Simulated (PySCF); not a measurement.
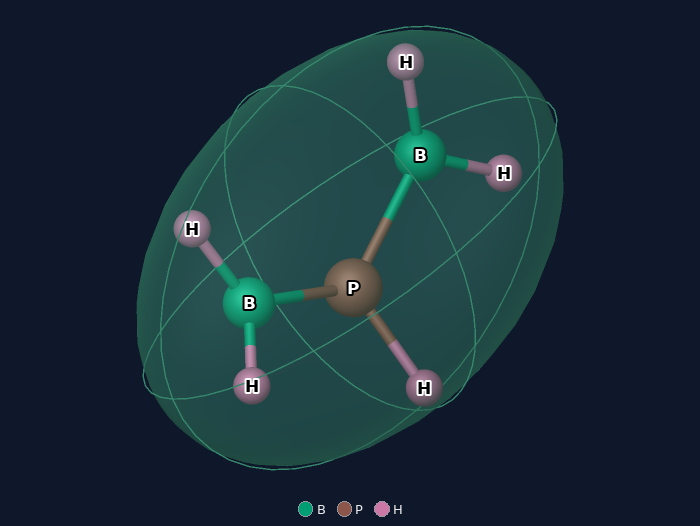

The ellipsoid shows the static dipole polarisability: its half-axes are proportional to the principal values. Geometry: a frame of a GFN2-xTB molecular-dynamics simulation, not a minimum. Computed with PBE0/def2-SVPD (PySCF 2.14.0).

Question: Give the principal values, the mean and the anisotropy.

Answer: Principal values 42.1, 53.5, 81.1 bohr³; mean 58.9 bohr³ (8.73 Å³); anisotropy 34.7 bohr³, so the longest axis is 1.92 times the shortest.

Cost: the TDDFT PBE0/def2-SVPD run behind this (8 atoms in its input) needed 9.1 s (wall time) on one thread (processor not recorded).
